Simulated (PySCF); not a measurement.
# C₄H₉B: what the fields show

Input file:

```
{"job": {"kind": "uv", "xc": "PBE0", "basis": "def2-SVPD", "ip": true, "dynamic": false}, "charge": 0, "multiplicity": 1}
C     -1.564114     1.260399     0.376261
C     -0.650974     0.268364     0.362036
C     -1.045808    -1.158442     0.624957
B      0.824437     0.660470     0.049330
C      2.015837    -0.351030    -0.006649
H     -2.628002     1.079256     0.577245
H     -1.268855     2.296138     0.183264
H     -0.824078    -1.796504    -0.246672
H     -2.116716    -1.262588     0.856442
H     -0.472846    -1.581206     1.466510
H      1.055554     1.840615    -0.129945
H      2.691121    -0.143710    -0.852883
H      1.739927    -1.415664    -0.012283
H      2.630829    -0.170056     0.896892
```

Launched as:

```sh
OMP_NUM_THREADS=1 python probes_run.py task.json out
```

Geometry: PBE0-D3(BJ)/def2-SVP.

Computed with PySCF 2.14.0, PBE0/def2-SVPD, SCF density, gas phase.

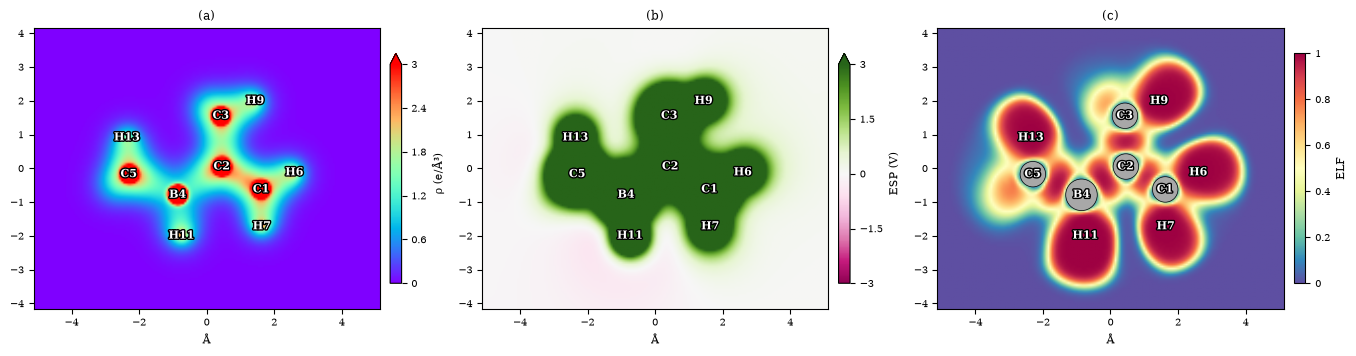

Figure 1. (a) total electron density; (b) molecular electrostatic potential; (c) ELF on the plane of atoms C5, B4 and H11. Grey discs cover the atomic cores in the ELF map.

> What does the map show?

The section cuts through C, B and H sites. C–C (1.35 Å): the density is about 2.2 e/Å³ at the midpoint; the ELF peaks at about 0.95 between the atoms, as expected for a covalent bond. C–B (1.56 Å): the density is about 1.4 e/Å³ at the midpoint; the ELF peaks at about 1 between the atoms (a shared electron pair). C–H (1.09 Å): ρ at the midpoint is about 2 e/Å³; the ELF climbs to about 1 towards the hydrogen, as it does in any bond to H: a covalent bond by its length. C–C (1.50 Å): ρ at the midpoint is about 1.7 e/Å³; the ELF peaks at about 0.95 between the atoms; a shared electron pair. B–H (1.22 Å): ρ at the midpoint is about 1.2 e/Å³; the ELF climbs to about 1 towards the hydrogen: an ordinary covalent bond to hydrogen. In this plane, outside the dense part of the molecule, the potential is most negative (−0.4 V) near H11.

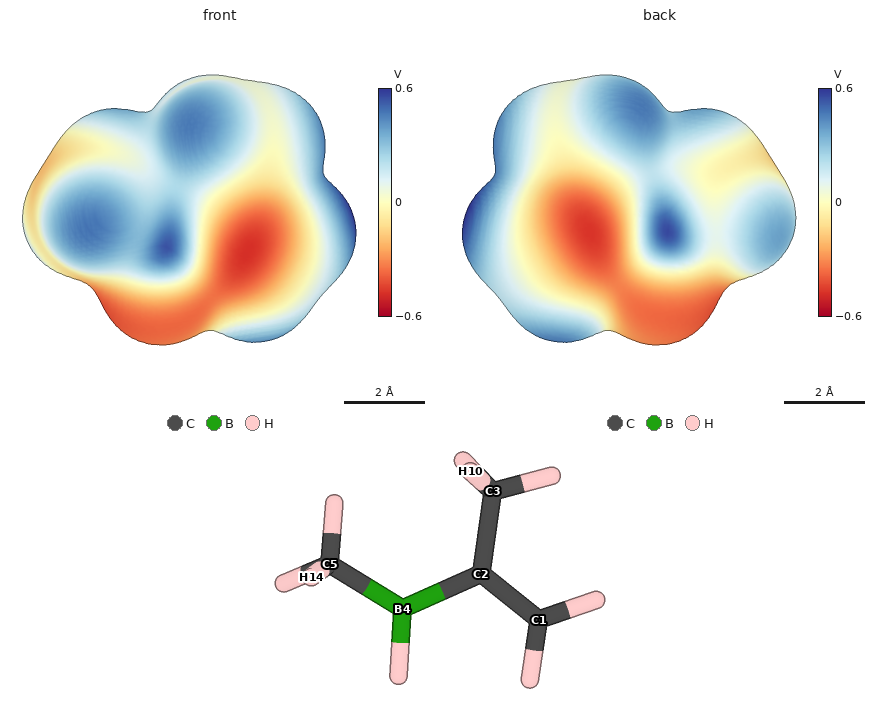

Figure 2. The electrostatic potential painted on the density surface at 0.001 e/bohr³, seen from the front and from behind; red is negative and blue positive. The bare structure is drawn below in the same view.

> Describe the electrostatic potential map.

The most negative region (about −0.5 V, or −12 kcal/mol for a unit charge) lies over the π face of C1 and C2, the most positive (about +0.6 V, or +14 kcal/mol for a unit charge) over B4 and H6.

> What dipole moment does the calculation give?

Its dipole moment is 0.70 D.

Timing: the TDDFT PBE0/def2-SVPD run behind this (14 atoms in its input) took 1.8 min (wall time) on one thread of Arm Neoverse V2, with a peak memory of 0.82 GiB. The host was shared with other jobs, which can slow a run.
